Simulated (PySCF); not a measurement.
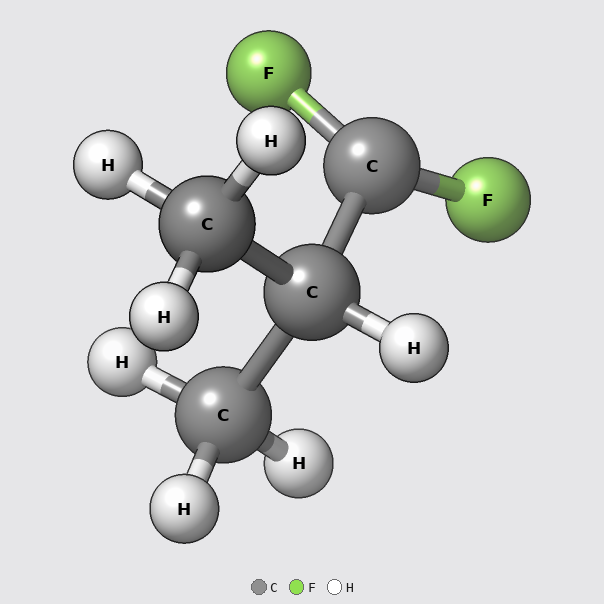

The species is neutral and a spin doublet. The geometry was computed by an optimisation with GFN2-xTB. No frequency run is at hand to confirm it as a minimum. Level of theory: UKS B3LYP, pcH-1 on C F H, non-relativistic (PySCF 2.14.0).

What does the calculation give?

The species is C4H7F2 (`CC(C)[C](F)F`).
- ⟨S²⟩ of the determinant: 0.752
- isotropic g value: 2.00375

The PySCF run behind this (13 atoms in its input) took 36 s (wall time) on one thread of Arm Neoverse V1, with a peak memory of 0.86 GiB. The host was shared, so the time is rough.
